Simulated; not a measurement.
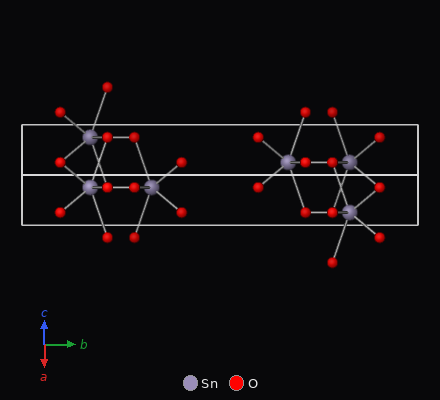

The structure, seen along [101]; the drawing may span several cells.

Given this structure, coordinates from a relaxation with DFT PBE, scalar-relativistic, plane waves, PAW; the starting structure was generated, so it need not be a known form of this composition, written in its standard cell:

```cif
data_structure
_symmetry_space_group_name_H-M 'Cmcm'
_symmetry_Int_Tables_number 63
_cell_length_a 3.2881
_cell_length_b 18.3734
_cell_length_c 3.2883
_cell_angle_alpha 90.000
_cell_angle_beta 90.000
_cell_angle_gamma 90.000
_cell_volume 198.66
loop_
_atom_site_label
_atom_site_type_symbol
_atom_site_symmetry_multiplicity
_atom_site_Wyckoff_symbol
_atom_site_fract_x
_atom_site_fract_y
_atom_site_fract_z
_atom_site_occupancy
Sn1 Sn 4 c 0.00000 0.82765 0.25000 1
O1 O 4 c 0.00000 0.71589 0.25000 1
O2 O 4 c 0.50000 0.90325 0.25000 1
O3 O 4 c 0.00000 0.90326 0.75000 1
```

Question: Predict the [101] zone-axis pattern (200 kV, kinematic, B = 0.8 Å²).

Answer: The spots form a centred rectangular net whose two shortest vectors correspond to d = 9.19 Å and 2.31 Å, 82.8° apart. They are 0 2 0 and 1 1 -1. The pattern has symmetry 2mm. The lattice centring (C) removes all reflections that break h + k = 2n; reflections such as 1 -9 -1, 1 9 -1 are allowed by the space group alone, but for these atoms absent or too weak to see.

Strongest reflections with d > 0.80 Å, one of each family (|F|² from tabulated Gaussian fits of the electron scattering factors, times a small damping for the curvature of the Ewald sphere):

```json
{"hkl": "0 2 0", "d (Å)": "9.187", "I (strongest = 100)": "100"}
{"hkl": "1 7 -1", "d (Å)": "1.740", "I (strongest = 100)": "84"}
{"hkl": "0 4 0", "d (Å)": "4.593", "I (strongest = 100)": "58"}
{"hkl": "1 1 -1", "d (Å)": "2.307", "I (strongest = 100)": "53"}
{"hkl": "2 0 -2", "d (Å)": "1.163", "I (strongest = 100)": "46"}
{"hkl": "1 3 -1", "d (Å)": "2.174", "I (strongest = 100)": "42"}
```

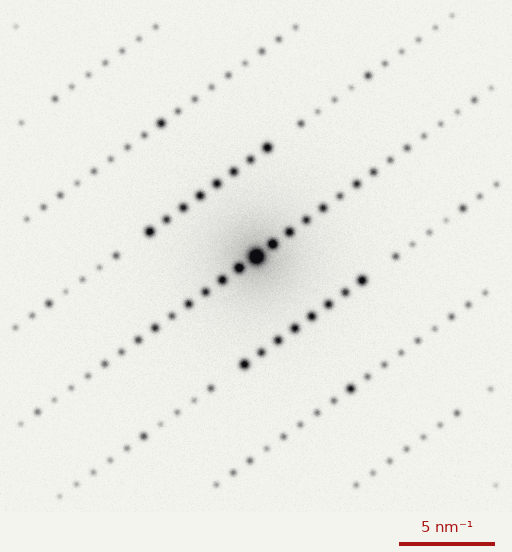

Calculated pattern, seen from the source side with [101] pointing towards the source.

Time and hardware: the PBE cell relaxation behind this (8 atoms in its input) took 14 min of wall time on one thread (processor not recorded). The program was a development build.
